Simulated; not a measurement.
# Run report: At, band-structure calculation

The run: band-structure calculation of At (2 atoms in the cell). Method and program: DFT r2SCAN, scalar-relativistic, plane waves, PAW, no spin polarisation.

The structure was made by a generator; it need not be a known phase. Figures and captions count atoms from 1; the log counts them from 0 in places.

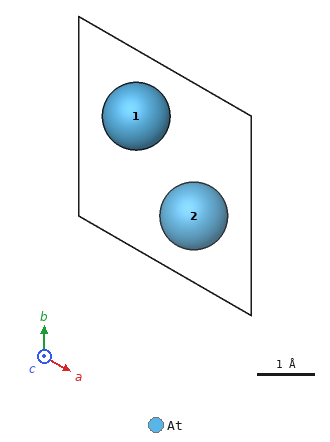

Figure 1. The input geometry (ball-and-stick view of the cell of the calculation, along the c axis; atoms are numbered from 1 in the order of the input).

Input
```yaml
crystal:
  lattice:
    - [3.518392838, 1.0e-10, 0.0]
    - [-1.7591964191, 3.0470175781, 0.0]
    - [0.0, 0.0, 8.4631756096]
  atoms:
    - { symbol: At, position: [0.3333333333, 0.6666666667, 0.75] }
    - { symbol: At, position: [0.6666666667, 0.3333333333, 0.25] }
basis:
  ecutwfc: 600
  ecutrho_ratio: 5
kpoints:
  mp_grid: { grid: [14, 14, 6] }
  band_path:
    path:
      - [[0.0, 0.0, 0.0], [0.5, 0.0, 0.0], [0.33333333, 0.33333333, 0.0], [0.0, 0.0, 0.0], [0.0, 0.0, 0.5], [0.5, 0.0, 0.5], [0.33333333, 0.33333333, 0.5], [0.0, 0.0, 0.5]]
      - [[0.5, 0.0, 0.5], [0.5, 0.0, 0.0]]
      - [[0.33333333, 0.33333333, 0.5], [0.33333333, 0.33333333, 0.0]]
    npoints: 14
hamiltonian:
  xc: r2scan
scf:
  occupations: { method: gaussian, width: 0.05 }
  n_extra_bands: 10
output:
  forces: true
  stress: true
  eigenvalues: true
  populations: true
  dos: { projected: true, de: 0.02, nscf_kmesh: { grid: [21, 21, 9] } }
  bader: true
  write_density: true
  write_potential: true
  elf: true
  volumetric_format: npy
```

Machine: 2 threads of Arm Neoverse N1, 90 GiB of memory available, shared host.

Launch command:
```bash
dft run input.yaml --threads 2 --pin off --max-ram 3072MiB --backend cpu --events-out ev --progress --plain --runs-dir out
```

What the program printed
```
Warning: basis.ecutwfc = 600 eV is below the records' recommended 620 eV, and the density's cutoff is lower with it unless basis.ecutrho_ratio is high enough to keep the records' density cutoff: compare with a run at a higher cutoff
scf.n_extra_bands = 10 over 25 filled bands (N_el = 50.0): the run solves 35 bands
Engine: dft, aarch64-unknown-linux-gnu
Pseudopotentials: kind: paw
Pseudopotential: At, paw, valence charge 25, recommended cutoff 620 eV (normal), At.paw
Functional definition: r2SCAN
  parameter k0 = 0.174
  parameter k1 = 0.065
  parameter a1 = 4.9479
  exchange = r2scan_x(k0 = k0, k1 = k1, a1 = a1)
  correlation = r2scan_c
Crystal: 2 atoms, lattice volume = 90.730 Å³
Basis set: ecut = 600 eV, 2967 PW (Γ), exchange–correlation on 128×128×320 points (64 copies of the dense FFT grid, shifted against one another)
Bands: 35, of which v1, the nominal top of the filled ones, is band 25 counted from 1 (24 counted from 0)
Symmetry: 24 space group operations
Space group: P63/mmc (ITA 194), of the structure as read, at distance tolerance 4.5e-5 Å
k-points: 96 of 1176
Non-local potential: At, projectors of the file, l = 0: 3, l = 1: 3, l = 2: 3, l = 3: 2
PAW form: soft (Blöchl's): semilocal exchange-correlation on the pseudo side does not see the compensation charge
PAW frozen core: At, regenerated for the run's functional (the file was generated under x = pbe(κ = 0.804, μ = 0.2195149727645171), c = pbe(β = 0.06672455060314922))
PAW one-centre angular grid: At, 590 points (default); XC on 160 Gauss nodes
Initial density: superposition of atomic densities (chi_scale 0.1, normalization cell)
Initial wavefunctions: pseudopotential atomic-orbital guess
Functional: x = r2scan, c = r2scan; τ floored in thin density (d = 2e-4 eV/Å³)
iter 1 solved again at ethr=3.08e-4 eV; its pass at ethr=3.10e-3 eV (dr2=1.54e-1 eV) is discarded
SCF iter   1: F=—  HF=-35532.087259 eV  |F-HF|=—  |Δ(HF+E_count)|=         —  Δρ=1.15e-2  dr2=1.53e-1  dr2_τ=6.95e-3  ethr=3.08e-4  ⟨swp⟩=3.1  Hψ=19729  notcnv=0
preconditioner: auto → LDOS  [metal: Δε(μ)=0.018 eV  Ē_g=14.402 eV  σ=0.050 eV  W_gap=0.20  n_scr=24 (ndim 8)  ℏωp=14.6 eV  f_vac=0.212  D(μ)=2.43/eV (n_scr^D=22)  β→1.0]
SCF iter   2: F=—  HF=-35532.035725 eV  |F-HF|=—  |Δ(HF+E_count)|=   5.15e-2  Δρ=3.54e-3  dr2=7.14e-3  dr2_τ=2.41e-3  ethr=3.05e-4  ⟨swp⟩=3.9  Hψ=6952  notcnv=0  defer=8
SCF iter   3: F=—  HF=-35532.038935 eV  |F-HF|=—  |Δ(HF+E_count)|=   3.21e-3  Δρ=1.06e-3  dr2=7.59e-4  dr2_τ=9.39e-5  ethr=1.43e-5  ⟨swp⟩=2.9  Hψ=6961  notcnv=0  defer=202
SCF iter   4: F=—  HF=-35532.038980 eV  |F-HF|=—  |Δ(HF+E_count)|=   4.47e-5  Δρ=3.80e-4  dr2=6.38e-5  dr2_τ=1.13e-5  ethr=1.52e-6  ⟨swp⟩=2.5  Hψ=4972  notcnv=0  defer=202
SCF iter   5: F=—  HF=-35532.038992 eV  |F-HF|=—  |Δ(HF+E_count)|=   1.24e-5  Δρ=8.58e-5  dr2=5.67e-6  dr2_τ=6.79e-7  ethr=1.28e-7  ⟨swp⟩=2.0  Hψ=5398  notcnv=0  defer=202
SCF iter   6: F=—  HF=-35532.038993 eV  |F-HF|=—  |Δ(HF+E_count)|=   1.09e-6  Δρ=1.27e-5  dr2=1.42e-7  dr2_τ=8.62e-9  ethr=1.13e-8  ⟨swp⟩=2.0  Hψ=4752  notcnv=0  defer=202
SCF iter   7: F=-35532.038993 eV  HF=-35532.038993 eV  |F-HF|=2.80e-9  |Δ(HF+E_count)|=   1.35e-7  Δρ=1.84e-6  dr2=1.81e-9  dr2_τ=4.11e-10  ethr=2.00e-10  ⟨swp⟩=14.6  Hψ=25462  notcnv=0
SCF 1 converged in 7 iterations: F = -35532.038993 eV  dr2 = 1.81e-9
  greatest PAW one-centre occupation: 1.000 electrons in one spin orbital (limit 2), on the At atom at site 1 (counted from 0), in its partial waves of l = 0
```

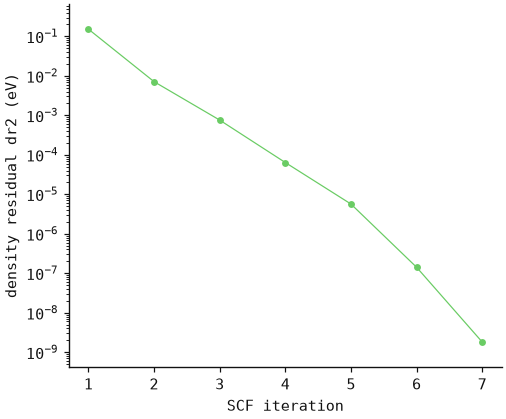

Figure 2. Convergence of the self-consistent field: density residual dr2 against the SCF iteration. The residual falls at every step.

```
NSCF: frozen V_eff on 129 k-points
NSCF: frozen V_eff on 240 k-points
SCF converged after 7 iterations
Free energy (F): -35532.038993 eV
Harris-Foulkes:  -35532.038993 eV  (|F-HF|=2.80e-9)
Internal energy: -35532.035833 eV  (E = F + TS)
E sigma→0 (E₀):  -35532.037413 eV
Entropy (-TS):   -0.003160 eV (-1.580 meV/atom)
Fermi energy:    7.299262 eV
--- Per-component energies (eV) ---
  E_band       = -2534.572682
  E_kinetic    = 1745.062978
  E_local      = -16744.329160  (includes V_loc(G=0)·N_el)
  E_nonlocal   = 4018.553344
  E_hartree    = 5480.692172
  E_xc         = -487.018306
  E_vxc        = -665.825482  (∫ρ·V_xc dr)
  E_paw        = -22484.871763  (= ΣΔE_a)
  E_vpaw       = -1901.117381  (= ΣTr[D̂ρ^β])
  E_aug_tail   = -0.000108  (compensation charges beyond the density's cutoff)
  E_vtau       = 51.697383  (kinetic-family band-sum trace: ∫τ·v_τ [+ j·A + Jᵃ·Aᵃ] dr)
  E_ewald      = -7060.083789
  E_core_change = -0.041202  (= ΣΔE_core)
  E_smearing   = -0.003160  (= −TS)
  E_closure    = 0.000000  (closes the sum)
  Σ components = -35532.038993   (vs F -35532.038993, Δ=0.00e0)
--- Forces (eV/Å), atoms counted from 1 ---
  atom   1  At    -0.00000000     0.00000000     0.00000000
  atom   2  At     0.00000000    -0.00000000     0.00000000
  max |Σ_I F_I| component: 0.00e0 eV/Å
--- Stress (GPa, compression-positive) ---
       -0.019537      -0.000000       0.000000
       -0.000000      -0.019537       0.000000
        0.000000       0.000000      -0.022518
  P = ⅓ Tr σ = -0.0205 GPa (-0.205 kbar)
--- Band table (eV; the first three rows and the last of 96) ---
  k-point 0: bands = ["-177.2538", "-177.2538", "-106.9792", "-106.9792", "-106.9792", "-106.9792", "-106.7644", "-106.7644", "-28.3036", "-28.3036", "-28.3036", "-28.3036", "-28.0874", "-28.0874", "-28.0871", "-28.0871", "-28.0522", "-28.0512", "-8.6830", "-8.5527", "3.4941", "5.3725", "9.1272", "9.1272", "9.2106", "9.2106", "11.5148", "15.3569", "15.8349", "18.0397", "18.5511", "18.5511", "18.8180", "18.8180", "18.8259"]
  k-point 1: bands = ["-177.2538", "-177.2538", "-106.9792", "-106.9792", "-106.9792", "-106.9792", "-106.7644", "-106.7644", "-28.3036", "-28.3036", "-28.3036", "-28.3036", "-28.0874", "-28.0874", "-28.0871", "-28.0871", "-28.0521", "-28.0512", "-8.6745", "-8.5617", "3.5886", "5.1931", "9.1327", "9.1327", "9.2049", "9.2049", "11.8517", "15.3397", "15.8172", "17.2405", "18.5611", "18.5611", "18.7907", "18.7907", "18.8172"]
  k-point 2: bands = ["-177.2538", "-177.2538", "-106.9793", "-106.9793", "-106.9793", "-106.9793", "-106.7644", "-106.7644", "-28.3036", "-28.3036", "-28.3036", "-28.3036", "-28.0873", "-28.0873", "-28.0872", "-28.0872", "-28.0519", "-28.0514", "-8.6512", "-8.5861", "3.8615", "4.7650", "9.1478", "9.1478", "9.1895", "9.1895", "12.7459", "15.0850", "15.7751", "16.0538", "18.5936", "18.5936", "18.7245", "18.7245", "18.8181"]
  k-point 95: bands = ["-177.2538", "-177.2538", "-106.9795", "-106.9795", "-106.9795", "-106.9795", "-106.7644", "-106.7644", "-28.2828", "-28.2828", "-28.2734", "-28.2734", "-28.1002", "-28.1002", "-28.0977", "-28.0977", "-28.0227", "-28.0227", "-7.0148", "-7.0148", "3.4022", "3.4022", "4.1891", "4.1891", "6.4737", "6.4737", "13.7794", "13.7794", "14.5956", "14.5956", "19.1939", "19.1939", "19.9292", "19.9292", "20.6124"]
--- Löwdin populations: 2 sites ---
  site symbol       q [e]
     0     At     24.9659
     1     At     24.9659
  spilling = 0.001364 (of n_electrons = 50.000000)
--- Bader charges: 2 sites ---
  site symbol  charge [e]  shift [e]
     0     At      0.0000     0.0000
     1     At      0.0000     0.0000
  estimated error of the sums over rays = 1.2e-5 e
```

File bader_charges.tsv
```
# site	symbol	x_ang	y_ang	z_ang	partial_charge_e	electrons	volume_ang3	relative_density_drop	shared_charge_e	partial_wave_shift_e
# quadrature_error_electrons = 1.2e-5
0	At	0.0000	2.0313	6.3474	0.00000	85.00000	45.37	-	0.00000	0.00000
1	At	1.7592	1.0157	2.1158	0.00000	85.00000	45.37	-	0.00000	0.00000
```

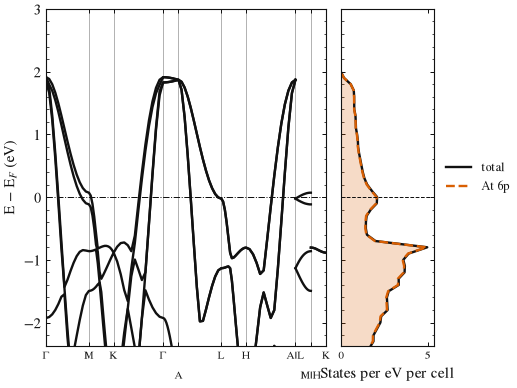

Figure 3. Band structure along Γ–M–K–Γ–A–L–H–A|L–M|H–K and density of states (projected on Löwdin-orthogonalised atomic shells), with energies from the Fermi level. Bands cross the Fermi level: a metal at this level of theory.

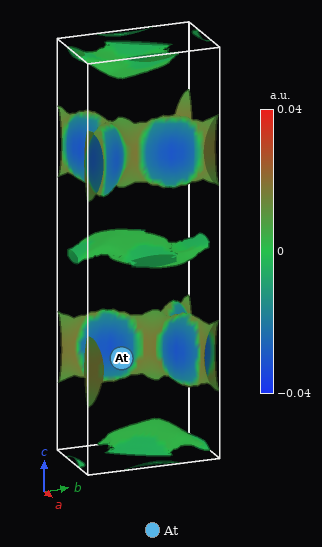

Figure 4. Non-covalent interaction (NCI) plot: the surface where the reduced density gradient is 0.5, for densities under 0.05 a.u., coloured by sign(λ₂)ρ; seen slightly off an axis. The outline is the cell set on symmetry axes. Sheets between layers or molecules: van der Waals contact with attractive (blue) spots (×2) Sheets between layers or molecules: weak, van der Waals-like contact (green) (×2) The plotted fields are those of the smooth pseudo-waves, so they aren't physical inside the PAW spheres.

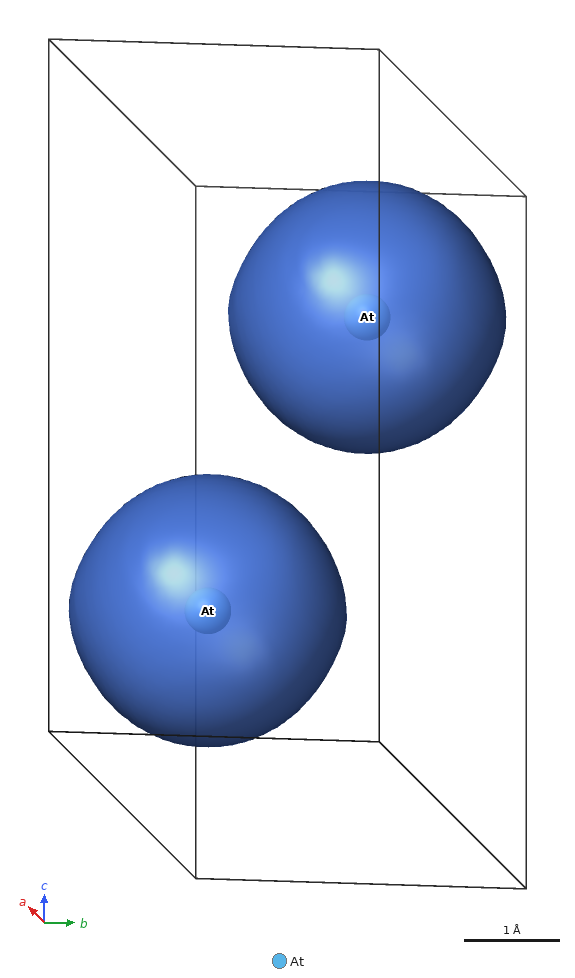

Figure 5. Isosurface of the valence charge density (pseudo) at 0.2 e/Å³ (blue), seen at an oblique angle. Sticks mark near contacts. The outline is the cell set on symmetry axes. At this value the density breaks into separate islands; it holds about 90 % of the electrons treated as valence. It is pinched off along the At–At (3.52 Å) contacts. On the grid the lowest density along these lines, outside the cores, is 0.14 e/Å³ (At–At, 3.52 Å).

Results in brief

- outcome: converged
- space group (tolerance 0.01 Å): P6₃/mmc (194)
- electrons treated: 50
- free energy: −35532.0390 eV
- Fermi energy: 7.299 eV
- gap on the k-point mesh: none (metallic)
- pressure: −0.02 GPa
- largest force (length of the vector): under 0.001 eV/Å
- wall time: 2.4 min (CPU time 4.8 min)
- peak memory: 1.1 GiB

The program warns: the cutoff is below the recommended one. Spin–orbit coupling is left out, which matters for At.
